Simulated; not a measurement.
# KRh2: one candidate structure

Where does KRh2 go from the start given, MoSi2 (C11b) type (I4/mmm, No. 139)?

Program: an electronic-structure code. Level of theory: DFT PBE, scalar-relativistic, plane waves, PAW. These are calculated values, not measurements.

### 1 Starting point

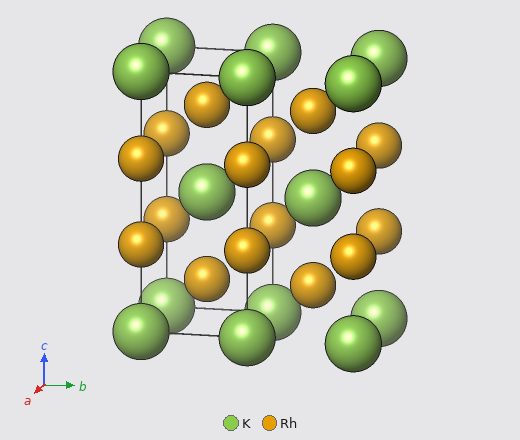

Start, viewed slightly off an axis; potassium green, rhodium amber. 1×2×1 cells are drawn. Atoms on the faces are drawn again on the opposite ones. The cell drawn here is the conventional one.

As a file:

```cif
data_structure
_symmetry_space_group_name_H-M 'I4/mmm'
_symmetry_Int_Tables_number 139
_cell_length_a 3.6593
_cell_length_b 3.6593
_cell_length_c 8.9766
_cell_angle_alpha 90.000
_cell_angle_beta 90.000
_cell_angle_gamma 90.000
_cell_volume 120.20
loop_
_atom_site_label
_atom_site_type_symbol
_atom_site_symmetry_multiplicity
_atom_site_Wyckoff_symbol
_atom_site_fract_x
_atom_site_fract_y
_atom_site_fract_z
_atom_site_occupancy
K1 K 2 a 0.00000 0.00000 0.00000 1
Rh1 Rh 4 e 0.50000 0.50000 0.16500 1
```

### 2 Probe: one point at the start

input.yaml reads:

```yaml
crystal:
  lattice:
    - [-1.8296256003, 1.8296256003, 4.4883003008]
    - [1.8296256003, -1.8296256003, 4.4883003008]
    - [1.8296256003, 1.8296256003, -4.4883003008]
  atoms:
    - { symbol: K, position: [0.0, 0.0, 0.0] }
    - { symbol: Rh, position: [0.665, 0.665, 0.0] }
    - { symbol: Rh, position: [0.335, 0.335, 0.0] }
basis:
  ecutwfc: 420
kpoints:
  mp_grid: { grid: [8, 8, 8] }
hamiltonian:
  xc: pbe
scf:
  occupations: { method: gaussian, width: 0.1 }
  lower_state_search: "off"
output:
  forces: true
  stress: true
  eigenvalues: true
```

Started as:

```console
> dft run input.yaml --threads 1 --pin off --max-ram 2560MiB --backend cpu --events-out ev --progress --plain --runs-dir out
```

The log of the run, shortened:

```text
[...]
SCF converged after 7 iterations
Free energy (F): -14339.841254 eV
[...]
E sigma→0 (E₀):  -14339.824363 eV
Entropy (-TS):   -0.033782 eV (-11.261 meV/atom)
Fermi energy:    12.104277 eV
[...]
--- Forces (eV/Å), atoms counted from 1 ---
  atom   1  K      0.00000000     0.00000000    -0.00000000
  atom   2  Rh     0.00000000    -0.00000000     1.29009465
  atom   3  Rh     0.00000000     0.00000000    -1.29009465
[...]
--- Stress (GPa, compression-positive) ---
       -3.584349       0.000000      -0.000000
        0.000000      -3.584349       0.000000
        0.000000      -0.000000      -3.966792
  P = ⅓ Tr σ = -3.7118 GPa (-37.118 kbar)
--- Band table (eV; the first three rows and the last of 59) ---
  k-point 0: bands = ["-65.2269", "-65.2047", "-33.2436", "-33.1460", "-33.1460", "-33.1263", "-33.0780", "-33.0780", "-17.2309", "-0.9507", "-0.7026", "-0.7026", "7.9674", "9.7516", "10.5279", "10.5898", "10.7709", "11.0204", "11.1236", "11.1236", "11.3713", "11.3713", "12.2539", [...]
[...]
```

Wall time 4.5 s (1 thread of Arm Neoverse V1, shared host); peak memory 0.35 GiB.

Read-out: pressure -3.7 GPa, largest force 1.29 eV/Å, gap on this mesh none (metal). With stress or forces this large, a rough relaxation on a coarse mesh goes ahead of the careful one.

(Continued in part 2 of 4.)
